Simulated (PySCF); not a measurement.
# C5H3BF2O2: runs on many settings, part 2 of 2

PySCF 2.14.0. Atoms count from 0.

## (4) TDDFT and polarisability: PBE0/6-31G*

What the job is given:

```
{"job": {"kind": "uv", "xc": "PBE0", "basis": "6-31G*", "nstates": 1, "ntriplets": 0, "tda": true}, "charge": 0, "multiplicity": 1}
O      0.888987    -2.376947     0.196833
C      0.231079    -1.379152     0.107915
O     -1.154806    -1.534542     0.086571
C     -1.981571    -0.508125    -0.009650
C     -1.569970     0.777963    -0.096294
C     -0.175935     1.021758    -0.082004
C      0.723091    -0.005833     0.017294
B      2.254603     0.282433     0.031055
F      2.691167     1.528502    -0.056203
F      3.200128    -0.616503     0.123210
H     -3.020737    -0.811461    -0.011555
H     -2.276230     1.584865    -0.173489
H      0.185805     2.037528    -0.151410
```

Method: TDA PBE0/6-31G*, vertical, gas phase, core orbitals frozen in the response.

Log:

```text
coarse grid: 12720 points
cycle   1  E = -566.6604541933  dE =  1.997e+00  |g| = 1.073e+00  |ddm| = 4.026e+00
cycle   2  E = -566.0575526117  dE =  6.029e-01  |g| = 2.049e+00  |ddm| = 2.753e+00
cycle   3  E = -566.8567098619  dE = -7.992e-01  |g| = 3.642e-01  |ddm| = 2.162e+00
cycle   4  E = -566.8816374024  dE = -2.493e-02  |g| = 9.901e-02  |ddm| = 3.528e-01
cycle   5  E = -566.8830464508  dE = -1.409e-03  |g| = 4.102e-02  |ddm| = 9.490e-02
cycle   6  E = -566.8834173832  dE = -3.709e-04  |g| = 1.031e-02  |ddm| = 4.321e-02
cycle   7  E = -566.8834405964  dE = -2.321e-05  |g| = 3.637e-03  |ddm| = 1.186e-02
cycle   8  E = -566.8834436740  dE = -3.078e-06  |g| = 9.883e-04  |ddm| = 3.770e-03
final grid: 128992 points
cycle   9  E = -566.8256339076  dE = -2.630e-05  |g| = 1.168e-02  |ddm| = 2.648e-02
cycle  10  E = -566.8255779699  dE =  5.594e-05  |g| = 2.047e-02  |ddm| = 2.563e-02
cycle  11  E = -566.8256610358  dE = -8.307e-05  |g| = 1.980e-03  |ddm| = 1.776e-02
cycle  12  E = -566.8256618072  dE = -7.714e-07  |g| = 4.598e-04  |ddm| = 1.821e-03
cycle  13  E = -566.8256618428  dE = -3.561e-08  |g| = 1.590e-04  |ddm| = 4.633e-04
cycle  14  E = -566.8256618476  dE = -4.768e-09  |g| = 6.538e-05  |ddm| = 1.858e-04
cycle  15  E = -566.8256618487  dE = -1.080e-09  |g| = 1.499e-05  |ddm| = 7.236e-05
cycle  16  E = -566.8256618487  dE = -5.730e-11  |g| = 2.201e-06  |ddm| = 1.594e-05
converged SCF energy = -566.8256618487

Static polarisability (au): isotropic 63.707, principal 28.175 72.346 90.601

Singlet excitations
state   eV       nm        f      main configurations
  1   4.3938    282.2   0.00000   H-1->L 0.98
```

It took 13 s on 1 thread of Arm Neoverse V2, shared host; peak memory 0.72 GiB.

Frontier orbitals and where they lie:

| orbital | eV | atoms |
| --- | --- | --- |
| HOMO−3 | -10.13 | C6 19 %, O2 17 %, B7 13 % |
| HOMO−2 | -9.85 | C5 38 %, C4 22 %, C6 20 % |
| HOMO−1 | -7.99 | O0 70 %, O2 8 %, C1 8 % |
| HOMO | -7.16 | C6 24 %, C4 22 %, O0 21 % |
| LUMO | -2.21 | C5 30 %, C3 26 %, C6 16 % |
| LUMO+1 | -0.08 | C1 35 %, O0 22 %, C4 16 % |
| LUMO+2 | 1.24 | B7 38 %, C4 20 %, C3 15 % |

Ground-state properties from the same run:

```
           property  computed
  dipole moment (D)      5.42
polarisability (Å³)      9.44
 HOMO–LUMO gap (eV)      4.95
      −ε(HOMO) (eV)      7.16
```

## (5) Spin-spin couplings: wB97X-D/6-31++G**

Settings changed since step 4:

```diff
@@ -1,2 +1,2 @@
-{"job": {"kind": "uv", "xc": "PBE0", "basis": "6-31G*", "nstates": 1, "ntriplets": 0, "tda": true}, "charge": 0, "multiplicity": 1}
+{"job": {"kind": "j", "xc": "wB97X-D", "basis": "6-31++G**", "scf": {"guess": "atom"}}, "charge": 0, "multiplicity": 1}
 O      0.888987    -2.376947     0.196833
```

With the program's defaults for keys left out, this is: wB97X-D/6-31++G** indirect spin-spin coupling, non-relativistic, gas phase.

Log:

```text
final grid: 128992 points
cycle   1  E = -566.9536909161  dE =  3.247e+00  |g| = 1.231e+00  |ddm| = 9.776e+00
cycle   2  E = -566.9734795561  dE = -1.979e-02  |g| = 1.299e+00  |ddm| = 7.138e+00
cycle   3  E = -567.2608372147  dE = -2.874e-01  |g| = 2.493e-01  |ddm| = 5.060e+00
cycle   4  E = -567.2729338772  dE = -1.210e-02  |g| = 7.313e-02  |ddm| = 4.133e-01
cycle   5  E = -567.2739296352  dE = -9.958e-04  |g| = 2.439e-02  |ddm| = 2.533e-01
cycle   6  E = -567.2740607101  dE = -1.311e-04  |g| = 6.351e-03  |ddm| = 5.544e-02
cycle   7  E = -567.2740749517  dE = -1.424e-05  |g| = 2.445e-03  |ddm| = 2.912e-02
cycle   8  E = -567.2740785477  dE = -3.596e-06  |g| = 1.471e-03  |ddm| = 1.086e-02
cycle   9  E = -567.2740797416  dE = -1.194e-06  |g| = 3.766e-04  |ddm| = 7.068e-03
cycle  10  E = -567.2740798548  dE = -1.133e-07  |g| = 1.953e-04  |ddm| = 2.222e-03
cycle  11  E = -567.2740798715  dE = -1.670e-08  |g| = 6.657e-05  |ddm| = 5.902e-04
cycle  12  E = -567.2740798738  dE = -2.301e-09  |g| = 2.859e-05  |ddm| = 4.598e-04
cycle  13  E = -567.2740798741  dE = -2.601e-10  |g| = 8.053e-06  |ddm| = 1.244e-04
converged SCF energy = -567.2740798741

Indirect spin-spin couplings (Hz)
  i      j    bonds     total        FC       PSO       DSO        SD
  0 O    7 B    3      0.126    -0.044     0.201    -0.029    -0.003
  0 O    8 F    4      0.264    -0.010     0.316     0.129    -0.171
  0 O    9 F    4     -6.614    -5.025    -1.122    -0.103    -0.365
  0 O   10 H    4      0.302     0.066     0.001     0.235         -
  0 O   11 H    5      0.243     0.046    -0.028     0.224         -
  1 C    7 B    2      4.441     4.447    -0.112     0.140    -0.034
  1 C    8 F    3      8.843     7.861     0.865    -0.140     0.257
  1 C    9 F    3     -4.611    -3.784    -1.049     0.128     0.094
  1 C   10 H    3      5.064     5.371     0.190    -0.497         -
  1 C   11 H    4     -0.561    -0.437     0.212    -0.335         -
  1 C   12 H    3      8.090     8.162     0.241    -0.313         -
  2 O    7 B    3     -0.662    -0.772     0.101     0.022    -0.012
  2 O    9 F    4     -0.623    -1.221     0.535     0.106    -0.043
  2 O   10 H    2    -15.200   -16.111     0.798     0.113         -
  2 O   11 H    3     -1.206    -1.928     0.435     0.287         -
  2 O   12 H    4      0.402     0.276    -0.101     0.227         -
  3 C    7 B    4     -0.557    -0.670     0.030    -0.044     0.127
  3 C    8 F    5      1.792     0.935    -0.018    -0.186     1.061
  3 C    9 F    5      1.473     0.432     0.127    -0.214     1.128
  3 C   10 H    1    188.629   188.071    -0.470     1.028         -
  3 C   11 H    2      4.174     5.624    -1.135    -0.315         -
  3 C   12 H    3      5.868     6.056     0.270    -0.457         -
  4 C    7 B    3      4.272     4.220     0.091    -0.035    -0.004
  4 C    8 F    4     -1.680    -0.836    -0.210    -0.136    -0.498
  4 C    9 F    4      1.000     0.900     0.584    -0.220    -0.264
  4 C   10 H    2      3.364     4.557    -0.794    -0.398         -
  4 C   11 H    1    165.011   163.837     0.240     0.934         -
  4 C   12 H    2      0.006     0.766    -0.534    -0.226         -
  5 C    7 B    2      2.059     1.787    -0.001     0.086     0.186
  5 C    8 F    3      1.655     1.397    -1.149     0.134     1.273
  5 C    9 F    3      9.602     3.857     3.744    -0.237     2.237
  5 C   10 H    3      5.998     6.265     0.225    -0.493         -
  5 C   11 H    2     -0.763     0.162    -0.639    -0.286         -
  5 C   12 H    1    159.053   158.751    -0.678     0.981         -
  6 C    7 B    1    121.583   122.227    -1.271     0.477     0.150
  6 C    8 F    2     34.287    37.998    -3.375     0.117    -0.453
  6 C    9 F    2     25.288    27.611    -2.487     0.094     0.070
  6 C   10 H    4     -2.283    -2.043     0.167    -0.408         -
  6 C   11 H    3      4.499     4.758     0.170    -0.429         -
  6 C   12 H    2     -0.600     0.901    -1.339    -0.162         -
  7 B    8 F    1     -3.486    33.922   -38.003     1.213    -0.618
  7 B    9 F    1      7.287    47.644   -41.028     1.214    -0.542
  7 B   10 H    5      0.523     0.580     0.224    -0.318     0.036
  7 B   11 H    4      0.401     0.459     0.197    -0.253    -0.002
  7 B   12 H    3      4.934     4.925    -0.274     0.310    -0.027
  8 F    9 F    2   -105.490    95.850  -204.887    -0.640     4.187
  8 F   10 H    6     -0.671    -0.282     0.518    -0.922     0.015
  8 F   11 H    5     -0.209     0.182     0.241    -0.570    -0.062
  9 F   10 H    6     -0.517    -0.202     0.615    -0.964     0.034
  9 F   11 H    5      0.928     1.247     0.674    -0.977    -0.016
  9 F   12 H    4     -0.520     0.024     0.659    -1.020    -0.183
 10 H   11 H    3      4.893     5.181     0.298    -0.585         -
 10 H   12 H    4      1.084     1.715     1.212    -1.843         -
 11 H   12 H    3      5.850     5.920     0.194    -0.264         -
```

It took 54 s on 1 thread of Arm Neoverse V2, shared host; peak memory 0.98 GiB.

This basis has no tight s functions, so the Fermi-contact terms are rough.

In short: J(C3,H10) 188.6 Hz, J(C4,H11) 165.0 Hz, J(C5,H12) 159.1 Hz (means over like pairs).

## (6) Ultraviolet spectrum: CAM-B3LYP/pcSseg-0

Settings changed since step 5:

```diff
@@ -1,2 +1,2 @@
-{"job": {"kind": "j", "xc": "wB97X-D", "basis": "6-31++G**", "scf": {"guess": "atom"}}, "charge": 0, "multiplicity": 1}
+{"job": {"kind": "uv", "xc": "CAM-B3LYP", "basis": "pcSseg-0", "nstates": 6, "ntriplets": 0, "tda": true, "scf": {"guess": "vsap"}}, "charge": 0, "multiplicity": 1}
 O      0.888987    -2.376947     0.196833
```

Method: TDA CAM-B3LYP/pcSseg-0, vertical, gas phase, core orbitals frozen in the response.

Log:

```text
final grid: 128992 points
cycle   1  E = -565.6026993788  dE = -3.618e-01  |g| = 1.168e+00  |ddm| = 3.399e+00
cycle   2  E = -565.4586159606  dE =  1.441e-01  |g| = 1.559e+00  |ddm| = 2.992e+00
cycle   3  E = -565.9301787056  dE = -4.716e-01  |g| = 3.199e-01  |ddm| = 1.721e+00
cycle   4  E = -565.9464840188  dE = -1.631e-02  |g| = 8.906e-02  |ddm| = 4.042e-01
cycle   5  E = -565.9477993676  dE = -1.315e-03  |g| = 2.980e-02  |ddm| = 1.173e-01
cycle   6  E = -565.9480122709  dE = -2.129e-04  |g| = 7.391e-03  |ddm| = 3.646e-02
cycle   7  E = -565.9480260683  dE = -1.380e-05  |g| = 2.300e-03  |ddm| = 9.637e-03
cycle   8  E = -565.9480287887  dE = -2.720e-06  |g| = 1.075e-03  |ddm| = 5.365e-03
cycle   9  E = -565.9480294280  dE = -6.392e-07  |g| = 3.973e-04  |ddm| = 2.846e-03
cycle  10  E = -565.9480294962  dE = -6.821e-08  |g| = 1.927e-04  |ddm| = 8.248e-04
cycle  11  E = -565.9480295113  dE = -1.508e-08  |g| = 6.220e-05  |ddm| = 4.866e-04
cycle  12  E = -565.9480295124  dE = -1.175e-09  |g| = 1.892e-05  |ddm| = 1.114e-04
cycle  13  E = -565.9480295126  dE = -1.407e-10  |g| = 5.450e-06  |ddm| = 3.839e-05
converged SCF energy = -565.9480295126

Static polarisability (au): isotropic 58.670, principal 26.695 66.040 83.275

Singlet excitations
state   eV       nm        f      main configurations
  1   4.7235    262.5   0.25851   H->L 0.94
  2   4.8132    257.6   0.00002   H-1->L 0.89
  3   5.9044    210.0   0.00196   H-1->L+1 0.83
  4   6.7240    184.4   0.08103   H->L+1 0.70, H-2->L 0.22
  5   6.7354    184.1   0.00672   H-3->L 0.90
  6   7.5033    165.2   0.00072   H-5->L 0.88
```

It took 11 s on 1 thread of Arm Neoverse V2, shared host; peak memory 0.6 GiB.

This run: HOMO -8.77 eV, LUMO -1.53 eV; lowest singlet 4.72 eV.

## (7) Comparing the runs: spin-spin couplings

Couplings (Hz), each a mean over the pairs like the one named, with basis size and wall time:

```csv
run,C3–H10,C4–H11,C5–H12,C6–B7,B7–F8,F8–F9,C6–F8,functions,time
PBE0/pcSseg-0,214.0,190.0,182.7,182.3,-141.5,-72.3,52.0,96,15 s
wB97X-D/6-31++G**,188.6,165.0,159.1,121.6,1.9,-105.5,29.8,198,54 s
```

## (8) Comparing the runs: electronic excitations

Excitations and ground-state properties, with basis size and wall time:

```csv
run,lowest singlet (eV),brightest (eV),f,gap (eV),α (Å³),μ (D),functions,time
PBE0/6-31G*,4.39,4.39,0.000,4.95,9.44,5.42,146,13 s
CAM-B3LYP/pcSseg-0,4.72,4.72,0.259,7.24,8.69,6.05,96,11 s
```

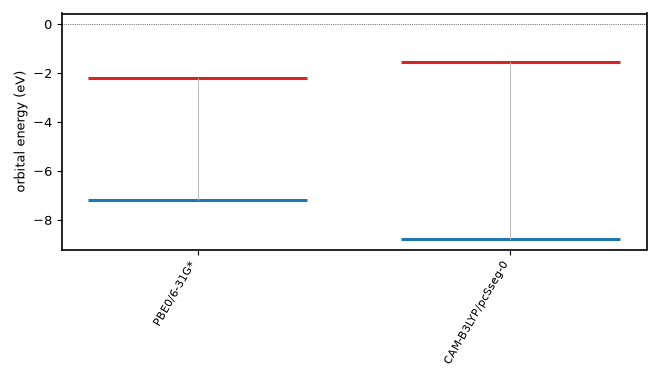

HOMO (blue) and LUMO (red) run by run.

## (9) Outcome

What follows sums up all 2 parts.

| quantity | value |
| --- | --- |
| largest coupling of the table (PBE0/pcSseg-0) | 1J(C,H) C3–H10, 214.0 Hz |
| lowest singlet (PBE0/6-31G*) | 4.39 eV (282 nm), f = 0.000 |
| range of J(C3,H10), mean over like pairs | 188.6 to 214.0 Hz |
| range of the lowest singlet | 4.39 to 4.72 eV |
| property runs in this session | 5, of which 0 failed and 1 gave unsound results |

**Reading.** Single values in the summary come from the first run of each kind that ended normally (PBE0/pcSseg-0; PBE0/6-31G*), which need not be the best level. In the run at PBE0/pcSseg-0, the largest coupling of the table is C3–H10, 214.0 Hz, of which the Fermi-contact term gives 213.0 Hz. Couplings across rotatable bonds belong to this one conformer; where others are populated, the observed values are averages. Density functionals describe couplings to fluorine poorly, F–F couplings above all, so those rows are rough. The first singlet state (HOMO−1→LUMO 0.98) lies at 4.39 eV and is dark. The coupling C3–H10, as a mean over pairs of its kind, runs from 188.6 Hz (wB97X-D/6-31++G**) to 214.0 Hz (PBE0/pcSseg-0). The lowest singlet runs from 4.39 eV (PBE0/6-31G*) to 4.72 eV (CAM-B3LYP/pcSseg-0), while the orbital gap spans 4.95 to 7.24 eV. The lowest state need not be the same one in every run. The runs solved for a few states only, so the brightest column depends on that window. Couplings from bases without tight functions are rough.
